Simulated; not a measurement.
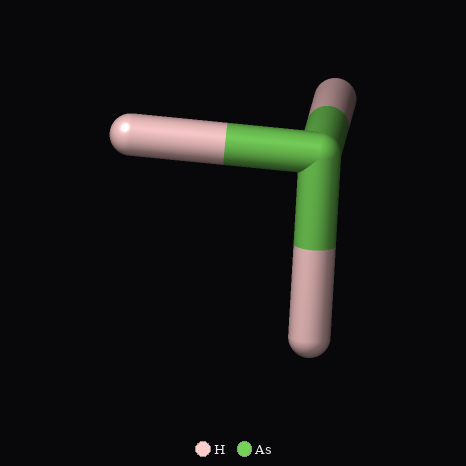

The computed structure is the end point of a PBE0-D4/def2-TZVP optimisation. Method: RKS PBE0-D4/def2-TZVP.

Computed properties:

The species is AsH₃.
- dipole moment: 0.34 D
- harmonic zero-point energy: 57.6 kJ/mol

Run time: the PBE0-D4/def2-TZVP vibrational analysis behind this (4 atoms in its input) needed 16 s of wall time on 4 threads (processor not recorded). The program was a development build.
